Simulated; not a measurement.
# CH5ClSi: molecular dynamics (part 1 of 5)

- system: CH5ClSi
- method: RKS PBE/def2-mTZVP

It belongs to a series of runs on one base structure; here: dynamics from the highest image of the converged band. Figures and captions count atoms from 1; the log counts them from 0 in places.

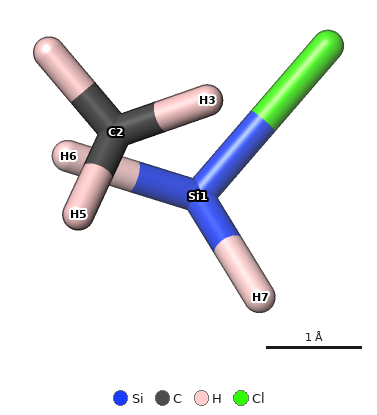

Figure 1. The starting structure (stick view, seen at a tilt; atoms are numbered from 1 in the order of the input).

The input:
```yaml
crystal:
  periodic: [false, false, false]
  atoms:
    - { symbol: Si, position_ang: [0.300692, 0.04614, -0.485444] }
    - { symbol: C, position_ang: [0.993972, 0.004929, 1.677883] }
    - { symbol: H, position_ang: [0.035761, -0.330278, 2.091192] }
    - { symbol: H, position_ang: [1.778463, -0.708051, 1.957581] }
    - { symbol: H, position_ang: [1.24198, 1.022324, 1.996211] }
    - { symbol: H, position_ang: [1.642788, -0.066266, 0.209856] }
    - { symbol: H, position_ang: [-0.54053, 1.188593, -0.017419] }
    - { symbol: Cl, position_ang: [-0.866027, -1.704093, -0.39086] }
basis:
  gaussian: { orbitals: def2-mTZVP }
hamiltonian:
  xc: pbe
md:
  timestep: 0.5
  n_steps: 200
  ensemble: nve
  temperature: 100.0
  initial_velocities: maxwell_boltzmann
  seed: 4190
```

Command:
```bash
dft run input.yaml --threads 2 --pin off --max-ram 3072MiB --backend cpu --events-out ev --progress --plain --runs-dir out
```

Output:
```
Engine: dft, aarch64-unknown-linux-gnu
Functional definition: PBE
  parameter kappa = 0.804
  parameter beta = 0.06672455060314922
  exchange = pbe_x(kappa = kappa, mu = beta*pi^2/3)
  correlation = pbe_c(beta = beta)
847 factors; their error is unknown
mean field evaluation 1: about -21494.7399 eV, gradient 6.8e1 eV
mean field evaluation 2: about -21460.6844 eV, gradient 1.1e2 eV
mean field evaluation 4: about -21506.0060 eV, gradient 1.6e1 eV
mean field evaluation 8: about -21507.0228 eV, gradient 1.1e-1 eV
mean field evaluation 16: about -21506.9860 eV, gradient 3.8e-4 eV
mean field -21506.98598382 eV, -790.3671569468 hartree, gradient 3.2e-5 eV, S^2 0.000000; 0 other end points of the search recorded, 0 dependent functions left out
the calculation of the forces begins
reference -21506.98602251 eV, -790.3671583684 hartree; 21, 21 occupied and 57, 57 virtual orbitals, 847 factors
md step     0: t =     0.00 fs  T =   100.0 K  F+E_penalty+E_count = -21506.98598382 eV  E_kin = 0.077556 eV  conserved = -21506.90842782 eV  (27 SCF iters)
these checks for a lower state are left out or cut short: starts, cluster_reference, orbital_swaps, neighbouring_geometries, increment
847 factors; their error is unknown
mean field -21506.98382334 eV, -790.3670775506 hartree, gradient 8.2e-6 eV, S^2 0.000000; 0 other end points of the search recorded, 0 dependent functions left out
the calculation of the forces begins
reference -21506.98386204 eV, -790.3670789729 hartree; 21, 21 occupied and 57, 57 virtual orbitals, 847 factors
md step     1: t =     0.50 fs  T =    97.3 K  F+E_penalty+E_count = -21506.98382334 eV  E_kin = 0.075430 eV  conserved = -21506.90839313 eV  (31 SCF iters)
[... from here on the SCF iterations and repeated set-up lines of each step are left out, up to the last step ...]
md step     2: t =     1.00 fs  T =    89.8 K  F+E_penalty+E_count = -21506.97795034 eV  E_kin = 0.069650 eV  conserved = -21506.90830032 eV  (31 SCF iters)
md step     3: t =     1.50 fs  T =    79.5 K  F+E_penalty+E_count = -21506.96982188 eV  E_kin = 0.061645 eV  conserved = -21506.90817669 eV  (31 SCF iters)
md step     4: t =     2.00 fs  T =    68.8 K  F+E_penalty+E_count = -21506.96138253 eV  E_kin = 0.053326 eV  conserved = -21506.90805674 eV  (31 SCF iters)
md step     5: t =     2.50 fs  T =    60.0 K  F+E_penalty+E_count = -21506.95452116 eV  E_kin = 0.046549 eV  conserved = -21506.90797241 eV  (31 SCF iters)
md step     6: t =     3.00 fs  T =    55.0 K  F+E_penalty+E_count = -21506.95056790 eV  E_kin = 0.042624 eV  conserved = -21506.90794425 eV  (31 SCF iters)
md step     7: t =     3.50 fs  T =    54.1 K  F+E_penalty+E_count = -21506.94997031 eV  E_kin = 0.041994 eV  conserved = -21506.90797608 eV  (31 SCF iters)
md step     8: t =     4.00 fs  T =    57.0 K  F+E_penalty+E_count = -21506.95223303 eV  E_kin = 0.044178 eV  conserved = -21506.90805476 eV  (31 SCF iters)
md step     9: t =     4.50 fs  T =    61.9 K  F+E_penalty+E_count = -21506.95612500 eV  E_kin = 0.047970 eV  conserved = -21506.90815468 eV  (31 SCF iters)
md step    10: t =     5.00 fs  T =    66.8 K  F+E_penalty+E_count = -21506.96008337 eV  E_kin = 0.051838 eV  conserved = -21506.90824529 eV  (31 SCF iters)
md step    11: t =     5.50 fs  T =    70.1 K  F+E_penalty+E_count = -21506.96269482 eV  E_kin = 0.054395 eV  conserved = -21506.90829950 eV  (31 SCF iters)
md step    12: t =     6.00 fs  T =    70.7 K  F+E_penalty+E_count = -21506.96311992 eV  E_kin = 0.054818 eV  conserved = -21506.90830147 eV  (31 SCF iters)
md step    13: t =     6.50 fs  T =    68.4 K  F+E_penalty+E_count = -21506.96133650 eV  E_kin = 0.053084 eV  conserved = -21506.90825234 eV  (32 SCF iters)
md step    14: t =     7.00 fs  T =    64.4 K  F+E_penalty+E_count = -21506.95811477 eV  E_kin = 0.049943 eV  conserved = -21506.90817149 eV  (31 SCF iters)
md step    15: t =     7.50 fs  T =    60.1 K  F+E_penalty+E_count = -21506.95470981 eV  E_kin = 0.046619 eV  conserved = -21506.90809092 eV  (31 SCF iters)
md step    16: t =     8.00 fs  T =    57.1 K  F+E_penalty+E_count = -21506.95236430 eV  E_kin = 0.044322 eV  conserved = -21506.90804277 eV  (31 SCF iters)
md step    17: t =     8.50 fs  T =    56.4 K  F+E_penalty+E_count = -21506.95181445 eV  E_kin = 0.043770 eV  conserved = -21506.90804483 eV  (49 SCF iters)
md step    18: t =     9.00 fs  T =    57.9 K  F+E_penalty+E_count = -21506.95301791 eV  E_kin = 0.044925 eV  conserved = -21506.90809242 eV  (31 SCF iters)
md step    19: t =     9.50 fs  T =    60.7 K  F+E_penalty+E_count = -21506.95522931 eV  E_kin = 0.047069 eV  conserved = -21506.90816049 eV  (32 SCF iters)
md step    20: t =    10.00 fs  T =    63.4 K  F+E_penalty+E_count = -21506.95738484 eV  E_kin = 0.049169 eV  conserved = -21506.90821610 eV  (31 SCF iters)
md step    21: t =    10.50 fs  T =    65.0 K  F+E_penalty+E_count = -21506.95861232 eV  E_kin = 0.050380 eV  conserved = -21506.90823257 eV  (32 SCF iters)
md step    22: t =    11.00 fs  T =    65.0 K  F+E_penalty+E_count = -21506.95864787 eV  E_kin = 0.050449 eV  conserved = -21506.90819927 eV  (32 SCF iters)
md step    23: t =    11.50 fs  T =    64.3 K  F+E_penalty+E_count = -21506.95800634 eV  E_kin = 0.049882 eV  conserved = -21506.90812392 eV  (32 SCF iters)
md step    24: t =    12.00 fs  T =    64.3 K  F+E_penalty+E_count = -21506.95786424 eV  E_kin = 0.049836 eV  conserved = -21506.90802871 eV  (31 SCF iters)
md step    25: t =    12.50 fs  T =    66.8 K  F+E_penalty+E_count = -21506.95971300 eV  E_kin = 0.051770 eV  conserved = -21506.90794260 eV  (31 SCF iters)
md step    26: t =    13.00 fs  T =    73.5 K  F+E_penalty+E_count = -21506.96490418 eV  E_kin = 0.057012 eV  conserved = -21506.90789197 eV  (31 SCF iters)
md step    27: t =    13.50 fs  T =    85.5 K  F+E_penalty+E_count = -21506.97423450 eV  E_kin = 0.066342 eV  conserved = -21506.90789205 eV  (31 SCF iters)
md step    28: t =    14.00 fs  T =   102.8 K  F+E_penalty+E_count = -21506.98770641 eV  E_kin = 0.079765 eV  conserved = -21506.90794169 eV  (31 SCF iters)
md step    29: t =    14.50 fs  T =   124.5 K  F+E_penalty+E_count = -21507.00454647 eV  E_kin = 0.096523 eV  conserved = -21506.90802329 eV  (31 SCF iters)
md step    30: t =    15.00 fs  T =   148.8 K  F+E_penalty+E_count = -21507.02348320 eV  E_kin = 0.115375 eV  conserved = -21506.90810786 eV  (31 SCF iters)
md step    31: t =    15.50 fs  T =   174.1 K  F+E_penalty+E_count = -21507.04320547 eV  E_kin = 0.135042 eV  conserved = -21506.90816342 eV  (31 SCF iters)
md step    32: t =    16.00 fs  T =   199.5 K  F+E_penalty+E_count = -21507.06287018 eV  E_kin = 0.154706 eV  conserved = -21506.90816421 eV  (31 SCF iters)
md step    33: t =    16.50 fs  T =   224.9 K  F+E_penalty+E_count = -21507.08251202 eV  E_kin = 0.174413 eV  conserved = -21506.90809914 eV  (30 SCF iters)
md step    34: t =    17.00 fs  T =   251.7 K  F+E_penalty+E_count = -21507.10322065 eV  E_kin = 0.195242 eV  conserved = -21506.90797902 eV  (29 SCF iters)
md step    35: t =    17.50 fs  T =   282.6 K  F+E_penalty+E_count = -21507.12698030 eV  E_kin = 0.219141 eV  conserved = -21506.90783923 eV  (29 SCF iters)
md step    36: t =    18.00 fs  T =   320.3 K  F+E_penalty+E_count = -21507.15613087 eV  E_kin = 0.248393 eV  conserved = -21506.90773753 eV  (29 SCF iters)
md step    37: t =    18.50 fs  T =   367.2 K  F+E_penalty+E_count = -21507.19250095 eV  E_kin = 0.284757 eV  conserved = -21506.90774438 eV  (29 SCF iters)
md step    38: t =    19.00 fs  T =   423.5 K  F+E_penalty+E_count = -21507.23637089 eV  E_kin = 0.328442 eV  conserved = -21506.90792878 eV  (29 SCF iters)
md step    39: t =    19.50 fs  T =   486.3 K  F+E_penalty+E_count = -21507.28549519 eV  E_kin = 0.377153 eV  conserved = -21506.90834183 eV  (29 SCF iters)
md step    40: t =    20.00 fs  T =   548.6 K  F+E_penalty+E_count = -21507.33444882 eV  E_kin = 0.425454 eV  conserved = -21506.90899516 eV  (29 SCF iters)
md step    41: t =    20.50 fs  T =   599.3 K  F+E_penalty+E_count = -21507.37463815 eV  E_kin = 0.464816 eV  conserved = -21506.90982247 eV  (29 SCF iters)
md step    42: t =    21.00 fs  T =   625.3 K  F+E_penalty+E_count = -21507.39554212 eV  E_kin = 0.484924 eV  conserved = -21506.91061800 eV  (29 SCF iters)
md step    43: t =    21.50 fs  T =   615.1 K  F+E_penalty+E_count = -21507.38802454 eV  E_kin = 0.477036 eV  conserved = -21506.91098877 eV  (29 SCF iters)
md step    44: t =    22.00 fs  T =   567.0 K  F+E_penalty+E_count = -21507.35016695 eV  E_kin = 0.439708 eV  conserved = -21506.91045932 eV  (29 SCF iters)
md step    45: t =    22.50 fs  T =   496.3 K  F+E_penalty+E_count = -21507.29375913 eV  E_kin = 0.384898 eV  conserved = -21506.90886135 eV  (29 SCF iters)
md step    46: t =    23.00 fs  T =   436.9 K  F+E_penalty+E_count = -21507.24566198 eV  E_kin = 0.338826 eV  conserved = -21506.90683637 eV  (29 SCF iters)
md step    47: t =    23.50 fs  T =   427.8 K  F+E_penalty+E_count = -21507.23746404 eV  E_kin = 0.331747 eV  conserved = -21506.90571727 eV  (30 SCF iters)
md step    48: t =    24.00 fs  T =   489.6 K  F+E_penalty+E_count = -21507.28609653 eV  E_kin = 0.379707 eV  conserved = -21506.90638972 eV  (30 SCF iters)
md step    49: t =    24.50 fs  T =   609.9 K  F+E_penalty+E_count = -21507.38138264 eV  E_kin = 0.473037 eV  conserved = -21506.90834547 eV  (30 SCF iters)
md step    50: t =    25.00 fs  T =   751.6 K  F+E_penalty+E_count = -21507.49317787 eV  E_kin = 0.582910 eV  conserved = -21506.91026738 eV  (48 SCF iters)
md step    51: t =    25.50 fs  T =   875.6 K  F+E_penalty+E_count = -21507.59035694 eV  E_kin = 0.679082 eV  conserved = -21506.91127488 eV  (29 SCF iters)
md step    52: t =    26.00 fs  T =   958.2 K  F+E_penalty+E_count = -21507.65448687 eV  E_kin = 0.743166 eV  conserved = -21506.91132117 eV  (29 SCF iters)
md step    53: t =    26.50 fs  T =   994.0 K  F+E_penalty+E_count = -21507.68170030 eV  E_kin = 0.770914 eV  conserved = -21506.91078603 eV  (29 SCF iters)
md step    54: t =    27.00 fs  T =   989.9 K  F+E_penalty+E_count = -21507.67775162 eV  E_kin = 0.767707 eV  conserved = -21506.91004499 eV  (29 SCF iters)
md step    55: t =    27.50 fs  T =   958.2 K  F+E_penalty+E_count = -21507.65249142 eV  E_kin = 0.743174 eV  conserved = -21506.90931726 eV  (29 SCF iters)
md step    56: t =    28.00 fs  T =   912.4 K  F+E_penalty+E_count = -21507.61632961 eV  E_kin = 0.707633 eV  conserved = -21506.90869611 eV  (30 SCF iters)
md step    57: t =    28.50 fs  T =   864.3 K  F+E_penalty+E_count = -21507.57852848 eV  E_kin = 0.670315 eV  conserved = -21506.90821308 eV  (30 SCF iters)
md step    58: t =    29.00 fs  T =   823.4 K  F+E_penalty+E_count = -21507.54648415 eV  E_kin = 0.638608 eV  conserved = -21506.90787611 eV  (30 SCF iters)
md step    59: t =    29.50 fs  T =   796.5 K  F+E_penalty+E_count = -21507.52545039 eV  E_kin = 0.617771 eV  conserved = -21506.90767949 eV  (30 SCF iters)
md step    60: t =    30.00 fs  T =   787.7 K  F+E_penalty+E_count = -21507.51853433 eV  E_kin = 0.610930 eV  conserved = -21506.90760399 eV  (29 SCF iters)
md step    61: t =    30.50 fs  T =   798.5 K  F+E_penalty+E_count = -21507.52694171 eV  E_kin = 0.619321 eV  conserved = -21506.90762030 eV  (30 SCF iters)
md step    62: t =    31.00 fs  T =   828.7 K  F+E_penalty+E_count = -21507.55040817 eV  E_kin = 0.642709 eV  conserved = -21506.90769925 eV  (29 SCF iters)
md step    63: t =    31.50 fs  T =   876.6 K  F+E_penalty+E_count = -21507.58765431 eV  E_kin = 0.679829 eV  conserved = -21506.90782513 eV  (30 SCF iters)
md step    64: t =    32.00 fs  T =   939.5 K  F+E_penalty+E_count = -21507.63665726 eV  E_kin = 0.728650 eV  conserved = -21506.90800742 eV  (29 SCF iters)
md step    65: t =    32.50 fs  T =  1013.8 K  F+E_penalty+E_count = -21507.69456508 eV  E_kin = 0.786278 eV  conserved = -21506.90828666 eV  (29 SCF iters)
md step    66: t =    33.00 fs  T =  1094.0 K  F+E_penalty+E_count = -21507.75716814 eV  E_kin = 0.848436 eV  conserved = -21506.90873166 eV  (29 SCF iters)
md step    67: t =    33.50 fs  T =  1171.5 K  F+E_penalty+E_count = -21507.81799090 eV  E_kin = 0.908572 eV  conserved = -21506.90941922 eV  (30 SCF iters)
md step    68: t =    34.00 fs  T =  1233.9 K  F+E_penalty+E_count = -21507.86736731 eV  E_kin = 0.956995 eV  conserved = -21506.91037268 eV  (29 SCF iters)
md step    69: t =    34.50 fs  T =  1264.9 K  F+E_penalty+E_count = -21507.89245765 eV  E_kin = 0.981013 eV  conserved = -21506.91144431 eV  (29 SCF iters)
md step    70: t =    35.00 fs  T =  1247.9 K  F+E_penalty+E_count = -21507.87995841 eV  E_kin = 0.967794 eV  conserved = -21506.91216453 eV  (29 SCF iters)
md step    71: t =    35.50 fs  T =  1175.5 K  F+E_penalty+E_count = -21507.82342372 eV  E_kin = 0.911665 eV  conserved = -21506.91175824 eV  (29 SCF iters)
md step    72: t =    36.00 fs  T =  1063.2 K  F+E_penalty+E_count = -21507.73424266 eV  E_kin = 0.824556 eV  conserved = -21506.90968629 eV  (29 SCF iters)
md step    73: t =    36.50 fs  T =   955.5 K  F+E_penalty+E_count = -21507.64776817 eV  E_kin = 0.741085 eV  conserved = -21506.90668344 eV  (29 SCF iters)
md step    74: t =    37.00 fs  T =   909.8 K  F+E_penalty+E_count = -21507.61057325 eV  E_kin = 0.705622 eV  conserved = -21506.90495107 eV  (29 SCF iters)
md step    75: t =    37.50 fs  T =   957.2 K  F+E_penalty+E_count = -21507.64845198 eV  E_kin = 0.742330 eV  conserved = -21506.90612217 eV  (29 SCF iters)
md step    76: t =    38.00 fs  T =  1076.1 K  F+E_penalty+E_count = -21507.74383948 eV  E_kin = 0.834618 eV  conserved = -21506.90922171 eV  (29 SCF iters)
md step    77: t =    38.50 fs  T =  1208.9 K  F+E_penalty+E_count = -21507.84941434 eV  E_kin = 0.937557 eV  conserved = -21506.91185746 eV  (29 SCF iters)
md step    78: t =    39.00 fs  T =  1301.7 K  F+E_penalty+E_count = -21507.92228667 eV  E_kin = 1.009563 eV  conserved = -21506.91272403 eV  (29 SCF iters)
md step    79: t =    39.50 fs  T =  1331.3 K  F+E_penalty+E_count = -21507.94460134 eV  E_kin = 1.032499 eV  conserved = -21506.91210210 eV  (29 SCF iters)
md step    80: t =    40.00 fs  T =  1303.1 K  F+E_penalty+E_count = -21507.92146962 eV  E_kin = 1.010617 eV  conserved = -21506.91085307 eV  (29 SCF iters)
md step    81: t =    40.50 fs  T =  1237.1 K  F+E_penalty+E_count = -21507.86905227 eV  E_kin = 0.959424 eV  conserved = -21506.90962825 eV  (28 SCF iters)
md step    82: t =    41.00 fs  T =  1155.2 K  F+E_penalty+E_count = -21507.80462422 eV  E_kin = 0.895930 eV  conserved = -21506.90869431 eV  (28 SCF iters)
md step    83: t =    41.50 fs  T =  1075.3 K  F+E_penalty+E_count = -21507.74199122 eV  E_kin = 0.833927 eV  conserved = -21506.90806393 eV  (46 SCF iters)
md step    84: t =    42.00 fs  T =  1009.8 K  F+E_penalty+E_count = -21507.69079217 eV  E_kin = 0.783136 eV  conserved = -21506.90765663 eV  (28 SCF iters)
md step    85: t =    42.50 fs  T =   967.1 K  F+E_penalty+E_count = -21507.65740843 eV  E_kin = 0.750014 eV  conserved = -21506.90739478 eV  (29 SCF iters)
md step    86: t =    43.00 fs  T =   952.5 K  F+E_penalty+E_count = -21507.64598000 eV  E_kin = 0.738738 eV  conserved = -21506.90724243 eV  (29 SCF iters)
md step    87: t =    43.50 fs  T =   969.2 K  F+E_penalty+E_count = -21507.65888579 eV  E_kin = 0.751676 eV  conserved = -21506.90720935 eV  (28 SCF iters)
md step    88: t =    44.00 fs  T =  1017.6 K  F+E_penalty+E_count = -21507.69657205 eV  E_kin = 0.789227 eV  conserved = -21506.90734527 eV  (28 SCF iters)
md step    89: t =    44.50 fs  T =  1094.8 K  F+E_penalty+E_count = -21507.75680811 eV  E_kin = 0.849076 eV  conserved = -21506.90773168 eV  (28 SCF iters)
md step    90: t =    45.00 fs  T =  1192.8 K  F+E_penalty+E_count = -21507.83351984 eV  E_kin = 0.925054 eV  conserved = -21506.90846549 eV  (29 SCF iters)
md step    91: t =    45.50 fs  T =  1297.0 K  F+E_penalty+E_count = -21507.91551228 eV  E_kin = 1.005899 eV  conserved = -21506.90961335 eV  (29 SCF iters)
md step    92: t =    46.00 fs  T =  1385.8 K  F+E_penalty+E_count = -21507.98584281 eV  E_kin = 1.074732 eV  conserved = -21506.91111049 eV  (29 SCF iters)
md step    93: t =    46.50 fs  T =  1432.3 K  F+E_penalty+E_count = -21508.02341921 eV  E_kin = 1.110828 eV  conserved = -21506.91259073 eV  (28 SCF iters)
md step    94: t =    47.00 fs  T =  1413.1 K  F+E_penalty+E_count = -21508.00921012 eV  E_kin = 1.095960 eV  conserved = -21506.91325054 eV  (29 SCF iters)
md step    95: t =    47.50 fs  T =  1323.4 K  F+E_penalty+E_count = -21507.93846740 eV  E_kin = 1.026376 eV  conserved = -21506.91209091 eV  (29 SCF iters)
md step    96: t =    48.00 fs  T =  1193.2 K  F+E_penalty+E_count = -21507.83435089 eV  E_kin = 0.925419 eV  conserved = -21506.90893218 eV  (30 SCF iters)
md step    97: t =    48.50 fs  T =  1086.1 K  F+E_penalty+E_count = -21507.74792986 eV  E_kin = 0.842357 eV  conserved = -21506.90557328 eV  (29 SCF iters)
md step    98: t =    49.00 fs  T =  1064.3 K  F+E_penalty+E_count = -21507.73028273 eV  E_kin = 0.825458 eV  conserved = -21506.90482496 eV  (30 SCF iters)
md step    99: t =    49.50 fs  T =  1141.5 K  F+E_penalty+E_count = -21507.79266352 eV  E_kin = 0.885338 eV  conserved = -21506.90732540 eV  (29 SCF iters)
md step   100: t =    50.00 fs  T =  1272.5 K  F+E_penalty+E_count = -21507.89762803 eV  E_kin = 0.986887 eV  conserved = -21506.91074138 eV  (29 SCF iters)
md step   101: t =    50.50 fs  T =  1391.0 K  F+E_penalty+E_count = -21507.99151845 eV  E_kin = 1.078827 eV  conserved = -21506.91269118 eV  (29 SCF iters)
md step   102: t =    51.00 fs  T =  1453.2 K  F+E_penalty+E_count = -21508.03978201 eV  E_kin = 1.127042 eV  conserved = -21506.91273972 eV  (30 SCF iters)
md step   103: t =    51.50 fs  T =  1449.7 K  F+E_penalty+E_count = -21508.03604480 eV  E_kin = 1.124350 eV  conserved = -21506.91169434 eV  (30 SCF iters)
md step   104: t =    52.00 fs  T =  1394.6 K  F+E_penalty+E_count = -21507.99201647 eV  E_kin = 1.081625 eV  conserved = -21506.91039134 eV  (29 SCF iters)
md step   105: t =    52.50 fs  T =  1310.0 K  F+E_penalty+E_count = -21507.92522452 eV  E_kin = 1.015969 eV  conserved = -21506.90925581 eV  (29 SCF iters)
md step   106: t =    53.00 fs  T =  1216.7 K  F+E_penalty+E_count = -21507.85204697 eV  E_kin = 0.943656 eV  conserved = -21506.90839132 eV  (29 SCF iters)
md step   107: t =    53.50 fs  T =  1131.7 K  F+E_penalty+E_count = -21507.78549979 eV  E_kin = 0.877730 eV  conserved = -21506.90776975 eV  (30 SCF iters)
md step   108: t =    54.00 fs  T =  1067.5 K  F+E_penalty+E_count = -21507.73522371 eV  E_kin = 0.827880 eV  conserved = -21506.90734349 eV  (29 SCF iters)
md step   109: t =    54.50 fs  T =  1032.6 K  F+E_penalty+E_count = -21507.70794593 eV  E_kin = 0.800857 eV  conserved = -21506.90708902 eV  (30 SCF iters)
md step   110: t =    55.00 fs  T =  1032.4 K  F+E_penalty+E_count = -21507.70769814 eV  E_kin = 0.800683 eV  conserved = -21506.90701511 eV  (30 SCF iters)
md step   111: t =    55.50 fs  T =  1068.2 K  F+E_penalty+E_count = -21507.73561111 eV  E_kin = 0.828449 eV  conserved = -21506.90716209 eV  (29 SCF iters)
md step   112: t =    56.00 fs  T =  1136.8 K  F+E_penalty+E_count = -21507.78928964 eV  E_kin = 0.881692 eV  conserved = -21506.90759717 eV  (29 SCF iters)
md step   113: t =    56.50 fs  T =  1229.4 K  F+E_penalty+E_count = -21507.86186074 eV  E_kin = 0.953460 eV  conserved = -21506.90840071 eV  (29 SCF iters)
md step   114: t =    57.00 fs  T =  1329.8 K  F+E_penalty+E_count = -21507.94096470 eV  E_kin = 1.031342 eV  conserved = -21506.90962257 eV  (29 SCF iters)
```

Timing: the PBE/def2-mTZVP dynamics run behind this (8 atoms in its input) took 3.6 min (wall time) on 2 threads of Arm Neoverse V1, with a peak memory of 0.16 GiB. The host was shared with other jobs. The program was a development build.
